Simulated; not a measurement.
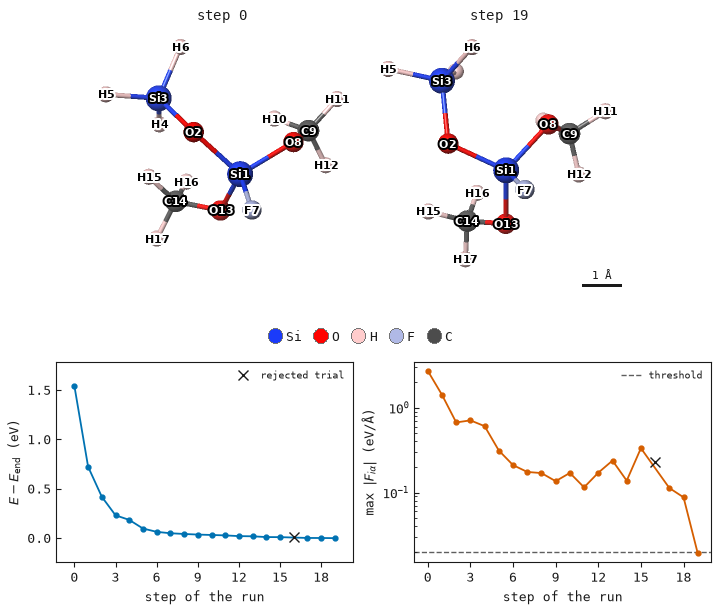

First and last geometry of a relaxation of C$_{2}$H$_{9}$FO$_{3}$Si$_{2}$, with the history of the run. The picture is a ball-and-stick view, seen at a tilt.

The run prepares the start of a later molecular dynamics calculation, from a guessed geometry.

Computed with RKS PBE0-D4/STO-3G.

Input file:
```yaml
crystal:
  periodic: [false, false, false]
  atoms:
    - { symbol: Si, position_ang: [0.0, 0.0, 0.0] }
    - { symbol: O, position_ang: [0.0, 0.0, 1.68] }
    - { symbol: Si, position_ang: [-1.3147, -0.4067, 2.6436] }
    - { symbol: H, position_ang: [-2.239, -1.2403, 1.8804] }
    - { symbol: H, position_ang: [-0.8506, -1.1432, 3.8157] }
    - { symbol: H, position_ang: [-1.9987, 0.8095, 3.0733] }
    - { symbol: F, position_ang: [1.4994, 0.0, -0.5295] }
    - { symbol: O, position_ang: [-0.7913, 1.3709, -0.5594] }
    - { symbol: C, position_ang: [-2.1512, 1.4177, -0.9653] }
    - { symbol: H, position_ang: [-2.7687, 0.8215, -0.2614] }
    - { symbol: H, position_ang: [-2.5023, 2.4707, -0.9639] }
    - { symbol: H, position_ang: [-2.2473, 0.9975, -1.9882] }
    - { symbol: O, position_ang: [-0.7913, -1.3709, -0.5594] }
    - { symbol: C, position_ang: [-1.5365, -2.2685, 0.2501] }
    - { symbol: H, position_ang: [-1.2251, -2.1576, 1.3097] }
    - { symbol: H, position_ang: [-2.6187, -2.04, 0.1571] }
    - { symbol: H, position_ang: [-1.349, -3.3106, -0.083] }
basis:
  gaussian: { orbitals: STO-3G }
hamiltonian:
  xc: pbe0
  dispersion: d4
relax:
  f_tol: 0.02
  max_steps: 40
```

Launched with:
```bash
dft run input.yaml --threads 1 --pin off --max-ram 2048MiB --backend cpu --events-out ev --progress --plain --runs-dir out
```

**Did the run converge, and what did it change?**

It converged. The energy falls by 1.541 eV in 18 accepted moves (19 points after the start). Largest force component: 2.7 eV/Å at the start, 0.019 eV/Å at the end. The line search rejected the trial step at point 16 of the run, counted from 0. The atom that moves furthest after the best rigid fit is H4 (1.48 Å). By element the largest moves are H 1.48 Å, O 0.76 Å, C 0.64 Å, Si 0.57 Å, F 0.55 Å. Among the contacts that change: O13–C14 1.420 → 1.450 Å, Si1–F7 1.590 → 1.619 Å, O2–Si3 1.680 → 1.697 Å, Si3–H5 1.460 → 1.444 Å. Bond angles that change, for instance: Si1–O13–C14 125.0° → 112.3°, Si1–O8–C9 125.0° → 113.8°, Si1–O2–Si3 125.0° → 118.0°. Among other motions, groups turn about Si1–O2 by about 80°, O8–C9 by about 40°, O2–Si3 by about 35°.

Limits of the set-up: STO-3G is a minimal basis, so the numbers are rough.

The PBE0-D4/STO-3G relaxation behind this (17 atoms in its input) took 99 s on one thread of AMD EPYC 7R43 (Zen 3), with a peak memory of 0.18 GiB. The host was shared with other jobs. The program was a development build.
